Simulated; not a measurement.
# ReHg3Ru: what a guessed cell relaxes into, part 2 of 2

The task: take a trial cell of ReHg3Ru to zero force and stress.

DFT PBE, scalar-relativistic, plane waves, PAW.

### Step 5. Full relaxation

The end of the coarse run is made exact in the group found at a tolerance of 0.06 Å and reduced to its primitive cell.

File input.yaml:

```yaml
crystal:
  lattice:
    - [5.0508781952, 0.0, 0.0]
    - [0.0, 5.0508781952, 0.0]
    - [0.0, 0.0, 5.0508781952]
  atoms:
    - { symbol: Re, position: [0.5, 0.5, 0.5], spin: 4.66 }
    - { symbol: Hg, position: [0.0, 0.0, 0.5] }
    - { symbol: Hg, position: [0.5, 0.0, 0.0] }
    - { symbol: Hg, position: [0.0, 0.5, 0.0] }
    - { symbol: Ru, position: [0.0, 0.0, 0.0], spin: 0.95 }
basis:
  ecutwfc: 420
kpoints:
  mp_grid: { grid: [8, 8, 8] }
hamiltonian:
  xc: pbe
scf:
  occupations: { method: gaussian, width: 0.1 }
output:
  forces: true
  stress: true
  eigenvalues: true
  populations: true
  write_density: true
  write_potential: true
  elf: true
  volumetric_format: npy
magnetization:
  spin_polarized: true
relax:
  adjacent_minimum: "off"
  f_tol: 0.01
  max_steps: 80
  cell: { stress_tol: 0.05 }
```

Command:

```sh
$ dft run input.yaml --threads 1 --pin off --max-ram 2560MiB --backend cpu --events-out ev --progress --plain --runs-dir out
```

What it wrote:

```text
Warning: RAYON_NUM_THREADS=1 ignored (pool sized by the plan → 1); use --threads N
Engine: dft, aarch64-unknown-linux-gnu
Pseudopotentials: kind: paw
Pseudopotential: Re, paw, valence charge 15, recommended cutoff 420 eV (normal), Re.paw
Pseudopotential: Hg, paw, valence charge 20, recommended cutoff 420 eV (normal), Hg.paw
Pseudopotential: Ru, paw, valence charge 16, recommended cutoff 420 eV (normal), Ru.paw
Functional definition: PBE
  parameter kappa = 0.804
  parameter beta = 0.06672455060314922
  exchange = pbe_x(kappa = kappa, mu = beta*pi^2/3)
  correlation = pbe_c(beta = beta)
Crystal: 5 atoms, lattice volume = 128.855 Å³
Basis set: ecut = 420 eV, 2517 PW (Γ), exchange–correlation on 72×72×72 points (8 copies of the dense FFT grid, shifted against one another)
Bands: 58, of which v1, the nominal top of the filled ones, is band 46 counted from 1 (45 counted from 0)
Symmetry: 48 space group operations
Space group: Pm-3m (ITA 221), of the structure as read, at distance tolerance 5.1e-5 Å
Magnetic group: BNS 221.92 (UNI 1594), of the structure as read, at distance tolerance 5.1e-5 Å
k-points: 35 of 512
Non-local potential: Re, projectors of the file, l = 0: 3, l = 1: 2, l = 2: 2, l = 3: 1
Non-local potential: Hg, projectors of the file, l = 0: 3, l = 1: 2, l = 2: 2, l = 3: 1
Non-local potential: Ru, projectors of the file, l = 0: 3, l = 1: 2, l = 2: 2, l = 3: 1
PAW form: soft (Blöchl's): semilocal exchange-correlation on the pseudo side does not see the compensation charge
PAW one-centre angular grid: Re, 590 points (default); XC on 64 Gauss nodes
PAW one-centre angular grid: Hg, 590 points (default); XC on 64 Gauss nodes
PAW one-centre angular grid: Ru, 590 points (default); XC on 64 Gauss nodes
Initial density: superposition of atomic densities (chi_scale 0.1, normalization cell)
Starting moments: Σ|m| = 5.61 μB on 2 of 5 sites
Initial wavefunctions: pseudopotential atomic-orbital guess
Functional: x = pbe(κ = 0.804, μ = 0.2195149727645171), c = pbe(β = 0.06672455060314922)
iter 1 solved again at ethr=1.61e-3 eV; its pass at ethr=3.10e-3 eV (dr2=1.47e0 eV) is discarded
SCF iter   1: F=—  HF=-58178.596758 eV  |F-HF|=—  |Δ(HF+E_count)|=         —  Δρ=1.86e-2 (↑1.50e-2 ↓1.86e-2)  dr2=1.48e0  dr2_m=6.55e-2  M=5.670 μB ∫|m|=5.807 μB  β_m=0.30  ethr=1.61e-3  ⟨swp⟩=1.3  Hψ=18610  notcnv=0
Mixer restart at iter 1: flushing history
preconditioner: auto → Kerker (q_TF=auto, 2.575 Å⁻¹)  [metal: Δε(μ)=0.006 eV  Ē_g=8.629 eV  σ=0.100 eV  W_gap=0.03  n_scr=32 (ndim 8)  ℏωp=23.4 eV  f_vac=0.016  D(μ)=3.77/eV (n_scr^D=26)]
spin=Collinear: Kerker preconditioning applied to the charge; magnetization (m = ρ↑ − ρ↓) channel mixes plain (no charge-response kernel on spin).
SCF iter   2: F=—  HF=-58178.429548 eV  |F-HF|=—  |Δ(HF+E_count)|=   1.67e-1  Δρ=1.34e-2 (↑1.09e-2 ↓1.34e-2)  dr2=9.42e-1  dr2_m=3.58e-2  M=5.671 μB ∫|m|=5.838 μB  β_m=0.65  ethr=1.61e-3  ⟨swp⟩=1.4  Hψ=4163  notcnv=0
SCF iter   3: F=—  HF=-58178.350840 eV  |F-HF|=—  |Δ(HF+E_count)|=   7.87e-2  Δρ=3.56e-3 (↑3.35e-3 ↓3.56e-3)  dr2=1.33e-1  dr2_m=9.93e-4  M=5.627 μB ∫|m|=5.903 μB  β_m=0.82  ethr=1.04e-3  ⟨swp⟩=2.3  Hψ=6831  notcnv=0  defer=272
SCF iter   4: F=—  HF=-58178.337540 eV  |F-HF|=—  |Δ(HF+E_count)|=         —  Δρ=3.56e-3 (↑1.18e-3 ↓3.56e-3)  dr2=1.84e-2  dr2_m=4.88e-3  M=5.608 μB ∫|m|=5.942 μB  β_m=0.82  ethr=1.46e-4  ⟨swp⟩=1.7  Hψ=5340  notcnv=0  defer=276
Mixer restart at iter 4: flushing history
SCF iter   5: F=—  HF=-58178.355323 eV  |F-HF|=—  |Δ(HF+E_count)|=   1.78e-2  Δρ=2.20e-3 (↑8.22e-4 ↓2.20e-3)  dr2=9.25e-3  dr2_m=2.12e-3  M=5.615 μB ∫|m|=5.970 μB  β_m=0.91  ethr=2.02e-5  ⟨swp⟩=2.0  Hψ=6247  notcnv=0  defer=283
SCF iter   6: F=—  HF=-58178.355501 eV  |F-HF|=—  |Δ(HF+E_count)|=   1.78e-4  Δρ=5.62e-4 (↑4.63e-4 ↓5.62e-4)  dr2=9.97e-4  dr2_m=4.19e-5  M=5.630 μB ∫|m|=6.003 μB  β_m=0.93  ethr=1.02e-5  ⟨swp⟩=2.0  Hψ=6416  notcnv=0  defer=328
SCF iter   7: F=—  HF=-58178.356877 eV  |F-HF|=—  |Δ(HF+E_count)|=   1.38e-3  Δρ=2.27e-4 (↑1.34e-4 ↓2.27e-4)  dr2=1.65e-4  dr2_m=1.29e-5  M=5.630 μB ∫|m|=5.999 μB  β_m=0.91  ethr=1.10e-6  ⟨swp⟩=2.0  Hψ=7354  notcnv=0  defer=294
SCF iter   8: F=—  HF=-58178.356955 eV  |F-HF|=—  |Δ(HF+E_count)|=   7.78e-5  Δρ=8.96e-5 (↑5.33e-5 ↓8.96e-5)  dr2=5.64e-5  dr2_m=1.23e-6  M=5.629 μB ∫|m|=5.998 μB  β_m=0.96  ethr=1.81e-7  ⟨swp⟩=2.6  Hψ=6434  notcnv=0  defer=291
SCF iter   9: F=—  HF=-58178.356969 eV  |F-HF|=—  |Δ(HF+E_count)|=   1.38e-5  Δρ=3.96e-5 (↑2.10e-5 ↓3.96e-5)  dr2=6.28e-6  dr2_m=3.02e-7  M=5.629 μB ∫|m|=5.998 μB  β_m=0.98  ethr=6.20e-8  ⟨swp⟩=2.0  Hψ=4823  notcnv=0  defer=291
SCF iter  10: F=—  HF=-58178.356970 eV  |F-HF|=—  |Δ(HF+E_count)|=   1.41e-6  Δρ=1.76e-5 (↑7.28e-6 ↓1.76e-5)  dr2=1.29e-6  dr2_m=7.09e-8  M=5.629 μB ∫|m|=5.998 μB  β_m=0.99  ethr=6.90e-9  ⟨swp⟩=2.4  Hψ=5856  notcnv=0  defer=291
SCF iter  11: F=—  HF=-58178.356971 eV  |F-HF|=—  |Δ(HF+E_count)|=   4.34e-7  Δρ=4.51e-6 (↑4.51e-6 ↓4.15e-6)  dr2=1.17e-7  dr2_m=4.63e-10  M=5.629 μB ∫|m|=5.998 μB  β_m=0.98  ethr=1.41e-9  ⟨swp⟩=2.0  Hψ=5947  notcnv=0  defer=291
SCF iter  12: F=—  HF=-58178.356971 eV  |F-HF|=—  |Δ(HF+E_count)|=   6.03e-8  Δρ=1.41e-6 (↑1.09e-6 ↓1.41e-6)  dr2=8.45e-9  dr2_m=2.10e-10  M=5.629 μB ∫|m|=5.998 μB  β_m=0.99  ethr=1.28e-10  ⟨swp⟩=2.0  Hψ=6961  notcnv=0  defer=291
SCF iter  13: F=-58178.356971 eV  HF=-58178.356971 eV  |F-HF|=1.57e-8  |Δ(HF+E_count)|=   1.04e-8  Δρ=1.75e-6 (↑6.47e-7 ↓1.75e-6)  dr2=1.81e-8  dr2_m=4.27e-10  M=5.629 μB ∫|m|=5.998 μB  ethr=9.28e-12  ⟨swp⟩=10.6  Hψ=24034  notcnv=0
SCF 1 converged in 13 iterations: F = -58178.356971 eV  dr2 = 1.81e-8
relax step   1: F+E_penalty+E_count = -58178.35697065 eV  Δ(F+E_penalty+E_count) = +0.000e0 eV  max|allowed force component| = 3.345e-29 eV/Å  Δτ_max = 0.0000 Å  P = +4.558 GPa  Ω = 128.855 Å³  (13 SCF iters, dr2 threshold 1.00e-7 eV, accepted)
[... 19 lines left out ...]
relax step   2: F+E_penalty+E_count = -58178.49280321 eV  Δ(F+E_penalty+E_count) = -1.358e-1 eV  max|allowed force component| = 1.457e-29 eV/Å  Δτ_max = 0.0000 Å  P = -0.234 GPa  Ω = 140.397 Å³  energy of the carried Pulay correction = -4.120e-3 eV  (10 SCF iters, dr2 threshold 5.00e-7 eV, accepted)
[... 14 lines left out ...]
relax step   3: F+E_penalty+E_count = -58178.49353800 eV  Δ(F+E_penalty+E_count) = -7.348e-4 eV  max|allowed force component| = 5.627e-29 eV/Å  Δτ_max = 0.0000 Å  P = -0.040 GPa  Ω = 139.784 Å³  energy of the carried Pulay correction = -3.911e-3 eV  (9 SCF iters, dr2 threshold 1.37e-7 eV, accepted)
[... 17 lines left out ...]
relax step   4: F+E_penalty+E_count = -58178.49677569 eV  Δ(F+E_penalty+E_count) = -3.238e-3 eV  max|allowed force component| = 6.658e-29 eV/Å  Δτ_max = 0.0000 Å  P = -0.058 GPa  Ω = 139.784 Å³  stress off target by 5.82e-2 GPa  SCF on the basis re-selected at this cell (its energy is not comparable with the rows above)  (12 SCF iters)
[... 15 lines left out ...]
relax step   5: F+E_penalty+E_count = -58178.49686868 eV  Δ(F+E_penalty+E_count) = -9.299e-5 eV  max|allowed force component| = 1.142e-28 eV/Å  Δτ_max = 0.0000 Å  P = +0.001 GPa  Ω = 139.602 Å³  energy of the carried Pulay correction = +6.021e-5 eV  (9 SCF iters, dr2 threshold 8.47e-9 eV, accepted)
[... 12 lines left out ...]
relax step   6: F+E_penalty+E_count = -58178.49682127 eV  Δ(F+E_penalty+E_count) = +4.741e-5 eV  max|allowed force component| = 6.500e-29 eV/Å  Δτ_max = 0.0000 Å  P = +0.001 GPa  Ω = 139.602 Å³  stress off target by 7.50e-4 GPa  SCF on the basis re-selected at this cell (its energy is not comparable with the rows above)  (7 SCF iters)
basis re-selected at this cell: Δ(F+E_penalty+E_count) = +4.741e-5 eV, ΔP = +0.000 GPa vs the last step (what re-selecting the basis moved, of the pressure what is left beyond the Pulay correction that the steps carried, after the strain that the cell walked since its last selection, with what the two solves' SCF thresholds leave and, on support functions, any second-order correction that the steps lacked; it is no measure of the basis error at this ecutwfc). This SCF's stress stands 7.50e-4 GPa from its target on what of the cell is left free (relax.cell.stress_tol is 5.00e-2 GPa) and its largest allowed force component is 6.50e-29 eV/Å (relax.f_tol is 1.00e-2 eV/Å): within both
SCF converged after 7 iterations
Magnetization: 5.8866 μB (48.4433 up, 42.5567 down)
Absolute magnetization: 6.2125 μB (∫|ρ↑−ρ↓|, with the PAW one-centre terms)
Spin contamination: 0.1741 ħ² per cell (⟨S²⟩ above its minimum at these occupations)
Per-site moments (μB) at R_I (Å): [(4.5211548618474655, 1.5131194988556491), (0.03140747888647646, 1.0699370583864198), (0.03140747888647629, 1.0699370583864198), (0.031407478886476436, 1.0699370583864198), (0.9460137388455109, 1.0699370583864198)]
Free energy (F): -58178.496821 eV
Harris-Foulkes:  -58178.496821 eV  (|F-HF|=1.46e-11)
Internal energy: -58178.480764 eV  (E = F + TS)
E sigma→0 (E₀):  -58178.488793 eV
Entropy (-TS):   -0.016058 eV (-3.212 meV/atom)
Fermi energy:    11.060513 eV
--- Per-component energies (eV) ---
  E_band       = -1855.331840
  E_kinetic    = 2859.562063
  E_local      = -12976.567472  (includes V_loc(G=0)·N_el)
  E_nonlocal   = 620.444651
  E_hartree    = 5328.855648
  E_xc         = -1248.111988
  E_vxc        = -1320.115683  (∫ρ·V_xc dr)
  E_paw        = -41957.593813  (= ΣΔE_a)
  E_vpaw       = -1696.369046  (= ΣTr[D̂ρ^β])
  E_aug_tail   = 0.002614  (compensation charges beyond the density's cutoff)
  E_ewald      = -10805.072467
  E_smearing   = -0.016058  (= −TS)
  E_closure    = 0.000000  (closes the sum)
  Σ components = -58178.496821   (vs F -58178.496821, Δ=0.00e0)
--- Forces (eV/Å), atoms counted from 1 ---
  atom   1  Re     0.00000000    -0.00000000     0.00000000
  atom   2  Hg     0.00000000     0.00000000     0.00000000
  atom   3  Hg    -0.00000000     0.00000000     0.00000000
  atom   4  Hg    -0.00000000    -0.00000000    -0.00000000
  atom   5  Ru    -0.00000000    -0.00000000    -0.00000000
  max |Σ_I F_I| component: 1.29e-28 eV/Å
--- Stress (GPa, compression-positive) ---
        0.000750      -0.000000      -0.000000
       -0.000000       0.000750       0.000000
       -0.000000       0.000000       0.000750
  P = ⅓ Tr σ = 0.0007 GPa (0.007 kbar)
--- Band table (eV; the first three rows and the last of 70) ---
  k-point 0 ↑: bands = ["-103.3132", "-103.3131", "-103.3131", "-70.1269", "-61.0018", "-51.8416", "-51.8416", "-51.8416", "-51.7167", "-51.7167", "-51.7167", "-51.7163", "-51.7163", "-51.7163", "-32.2596", "-32.2596", "-32.2596", "-31.0856", "-31.0856", "-31.0856", "3.3250", "3.8667", "3.8667", "3.9923", "3.9923", "3.9923", "4.4218", "4.6473", "4.6473", "4.9202", "4.9202", "4.9202", "5.2021", "5.2021", "5.2021", "5.2754", "7.7712", "7.7712", "9.1403", "9.1403", "9.1403", "9.4182", "9.4182", "10.5849", "10.5849", "10.5849", "10.8444", "11.1783", "11.1783", "11.1783", "14.1611", "14.1611", "16.2918", "16.2918", "16.2918", "16.5134", "16.5134", "16.5134"]
[... 3 lines left out ...]
--- Relaxed structure (4 steps of the walk, 4 accepted, 2 SCFs on fresh bases) ---
  F+E_penalty+E_count = -58178.49682127 eV   max|allowed force component| = 6.500e-29 eV/Å   (the final SCF, on the basis selected at the relaxed cell)
  cell:  # Å, volume = 139.6024 Å³
    - [5.187573616419006, 6.459890021798852e-34, -2.5679065925163143e-34]
    - [6.459890021798852e-34, 5.187573616419006, 0.0]
    - [-2.5679065925163143e-34, 0.0, 5.187573616419006]
  atoms:
    - { symbol: Re, position: [0.49999999999999994, 0.49999999999999994, 0.49999999999999994] }
    - { symbol: Hg, position: [1.3901779700943865e-37, -5.1635181699185115e-37, 0.49999999999999994] }
    - { symbol: Hg, position: [0.49999999999999994, 2.7803559378300047e-37, 1.1320020601177875e-36] }
    - { symbol: Hg, position: [1.3901779705784242e-37, 0.49999999999999994, 7.34808354785263e-37] }
    - { symbol: Ru, position: [1.032703633972215e-36, -1.5093360800168266e-36, -1.5887748209659628e-37] }
--- Löwdin populations: 5 sites ---
  site symbol       q [e]    m [muB]
     0     Re     14.8321     4.9524
     1     Hg     19.4379     0.0419
     2     Hg     19.4379     0.0419
     3     Hg     19.4379     0.0419
     4     Ru     16.9176     1.0058
  spilling = 0.010294 (of n_electrons = 91.000000)
```

It took 4.9 min on 1 thread of Arm Neoverse V1, shared host; peak memory 0.69 GiB.

Step by step:

```csv
step,energy from step 1 (eV/cell),largest force component (eV/Å),pressure (GPa),volume (Å³)
1,0.0000,0.0000,4.56,128.85
2,-0.1358,0.0000,-0.23,140.40
3,-0.1366,0.0000,-0.04,139.78
4,-0.1398,0.0000,-0.06,139.78
5,-0.1399,0.0000,0.00,139.60
6,-0.1398,0.0000,0.00,139.60
```

Step 1 is the start. Steps 4, 6 each repeat the geometry before them on a plane-wave basis chosen anew, so the energy can jump there without any move.

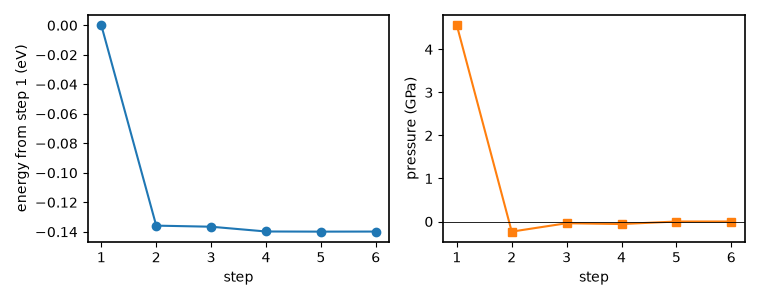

Energy and pressure along the relaxation.

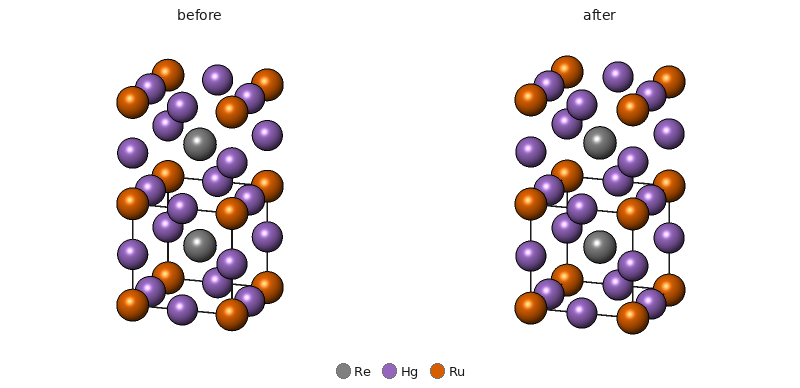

Before and after, at one scale.

|  | before | after | change |
| --- | --- | --- | --- |
| a (Å) | 5.051 | 5.188 | +2.7 % |
| b (Å) | 5.051 | 5.188 | +2.7 % |
| c (Å) | 5.051 | 5.188 | +2.7 % |
| volume (Å³/atom) | 25.77 | 27.92 | +8.3 % |
| shortest distance (Å) | 2.525 | 2.594 | +2.7 % |
| space group (0.01 Å) | Pm-3m | Pm-3m | same |

The run keeps the 48 symmetry operations of the start, so it could not have lowered the symmetry.

Site by site:

```csv
atom,moment in the atom's sphere (μB),Löwdin electrons
Re1,4.52,14.83
Hg2,0.03,19.44
Hg3,0.03,19.44
Hg4,0.03,19.44
Ru5,0.95,16.92
```

The Löwdin counts miss 0.94 of the 91 electrons, which the atomic orbitals do not span, so they are no charges.

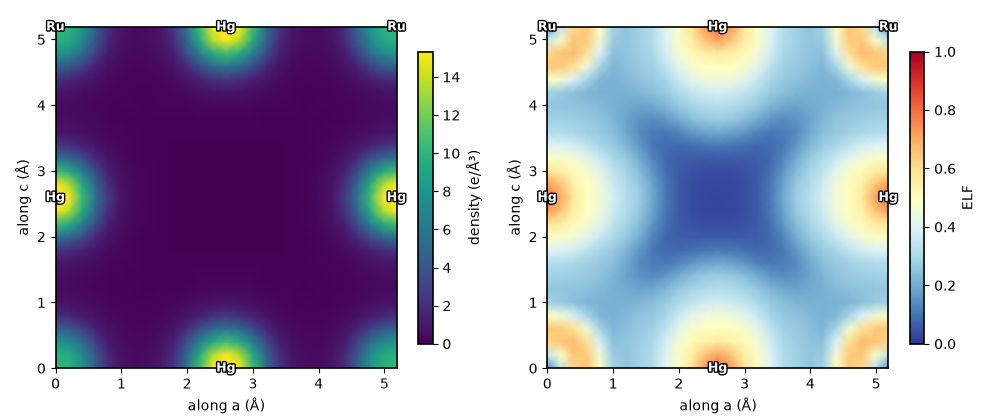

Density (left) and ELF (right) in a lattice plane of the grid's cell (edges 5.19 and 5.19 Å, at 0.000 of the third edge), which holds Hg and Ru. Only atoms in the plane are labelled; the density scale stops at 15.34 e/Å³. Both are smooth fields of the valence electrons: close to the nuclei they are not physical.

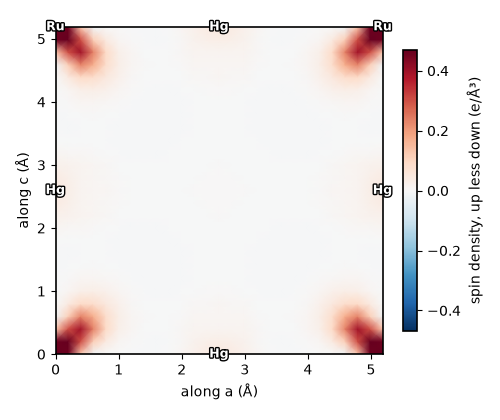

Spin density in a lattice plane of the grid's cell (edges 5.19 and 5.19 Å, at 0.000 of the third edge), which holds Hg and Ru.

### Step 6. Relaxation repeated from the relaxed cell

File input.yaml:

```yaml
crystal:
  lattice:
    - [5.1875736164, 0.0, 0.0]
    - [0.0, 5.1875736164, 0.0]
    - [0.0, 0.0, 5.1875736164]
  atoms:
    - { symbol: Re, position: [0.5, 0.5, 0.5], spin: 4.97 }
    - { symbol: Hg, position: [0.0, 0.0, 0.5] }
    - { symbol: Hg, position: [0.5, 0.0, 0.0] }
    - { symbol: Hg, position: [0.0, 0.5, 0.0] }
    - { symbol: Ru, position: [0.0, 0.0, 0.0], spin: 1.04 }
basis:
  ecutwfc: 420
kpoints:
  mp_grid: { grid: [8, 8, 8] }
hamiltonian:
  xc: pbe
scf:
  occupations: { method: gaussian, width: 0.1 }
output:
  forces: true
  stress: true
  eigenvalues: true
  populations: true
magnetization:
  spin_polarized: true
relax:
  adjacent_minimum: "off"
  f_tol: 0.01
  max_steps: 80
  cell: { stress_tol: 0.05 }
```

Command:

```sh
$ dft run input.yaml --threads 1 --pin off --max-ram 2560MiB --backend cpu --events-out ev --progress --plain --runs-dir out
```

What it wrote (excerpt; [...] marks lines left out):

```text
Warning: RAYON_NUM_THREADS=1 ignored (pool sized by the plan → 1); use --threads N
[...]
[... 5 set-up lines as earlier in the session ...]
[...]
Crystal: 5 atoms, lattice volume = 139.602 Å³
Basis set: ecut = 420 eV, 2777 PW (Γ), exchange–correlation on 72×72×72 points (8 copies of the dense FFT grid, shifted against one another)
Bands: 59, of which v1, the nominal top of the filled ones, is band 46 counted from 1 (45 counted from 0)
[... 1 set-up line as earlier in the session ...]
Space group: Pm-3m (ITA 221), of the structure as read, at distance tolerance 5.2e-5 Å
[...]
        0.000000       0.000751       0.000000
        0.000000       0.000000       0.000751
  P = ⅓ Tr σ = 0.0008 GPa (0.008 kbar)
--- Band table (eV; the first three rows and the last of 70) ---
[...]
--- Relaxed structure (1 steps of the walk, 1 accepted, 1 SCFs on fresh bases) ---
  F+E_penalty+E_count = -58178.49682127 eV   max|allowed force component| = 8.814e-29 eV/Å   (the final SCF, on the basis selected at the relaxed cell)
  cell:  # Å, volume = 139.6024 Å³
    - [5.1875736164, 0.0, 0.0]
    - [0.0, 5.1875736164, 0.0]
    - [0.0, 0.0, 5.1875736164]
  atoms:
    - { symbol: Re, position: [0.5, 0.5, 0.5] }
    - { symbol: Hg, position: [0.0, 0.0, 0.5] }
    - { symbol: Hg, position: [0.5, 0.0, 0.0] }
    - { symbol: Hg, position: [0.0, 0.5, 0.0] }
    - { symbol: Ru, position: [0.0, 0.0, 0.0] }
--- Löwdin populations: 5 sites ---
  site symbol       q [e]    m [muB]
     0     Re     14.8321     4.9524
     1     Hg     19.4379     0.0419
     2     Hg     19.4379     0.0419
     3     Hg     19.4379     0.0419
     4     Ru     16.9176     1.0058
  spilling = 0.010294 (of n_electrons = 91.000000)
```

It took 1.7 min on 1 thread of Arm Neoverse V1, shared host; peak memory 0.7 GiB.

Step by step:

| step | energy from step 1 (eV/cell) | largest force component (eV/Å) | pressure (GPa) | volume (Å³) |
| --- | --- | --- | --- | --- |
| 1 | 0.0000 | 0.0000 | 0.00 | 139.60 |
| 2 | 0.0000 | 0.0000 | 0.00 | 139.60 |

Step 1 is the start. Step 2 repeats the geometry before it on a plane-wave basis chosen anew for that cell, so its energy need not be comparable with the rows above.

|  | before | after | change |
| --- | --- | --- | --- |
| a (Å) | 5.188 | 5.188 | 0.0 % |
| b (Å) | 5.188 | 5.188 | 0.0 % |
| c (Å) | 5.188 | 5.188 | 0.0 % |
| volume (Å³/atom) | 27.92 | 27.92 | 0.0 % |
| shortest distance (Å) | 2.594 | 2.594 | 0.0 % |
| space group (0.01 Å) | Pm-3m | Pm-3m | same |

The run keeps the 48 symmetry operations of the start, so it could not have lowered the symmetry.

By site:

```csv
atom,moment in the atom's sphere (μB),Löwdin electrons
Re1,4.52,14.83
Hg2,0.03,19.44
Hg3,0.03,19.44
Hg4,0.03,19.44
Ru5,0.95,16.92
```

The Löwdin counts miss 0.94 of the 91 electrons, which the atomic orbitals do not span, so they are no charges.

### Step 7. Summary of results

What follows sums up all 2 parts. Changes of volume or cell count from the first structure of part 1.

```
                              quantity                                                                      value
symmetry at the end (tolerance 0.05 Å)                                                space group Pm-3m (No. 221)
                     conventional cell  a = 5.188 Å, b = 5.188 Å, c = 5.188 Å, α = 90.00°, β = 90.00°, γ = 90.00°
                                volume                                                              27.92 Å³/atom
              energy over the elements                                                              +1.72 eV/atom
                       gap on the mesh                                                               none (metal)
                          total moment                                                               5.89 μB/cell
```

The symmetry goes from space group P4/mmm (No. 123) to space group Pm-3m (No. 221), and the volume per atom grows by 5.7 % from the first guess. The formation energy is positive, so the separate elements lie lower. No finished test with a distortion of lower symmetry is shown, so the end may be a saddle point. Spin-orbit coupling is left out for Hg, Re. Other magnetic orders were not searched.
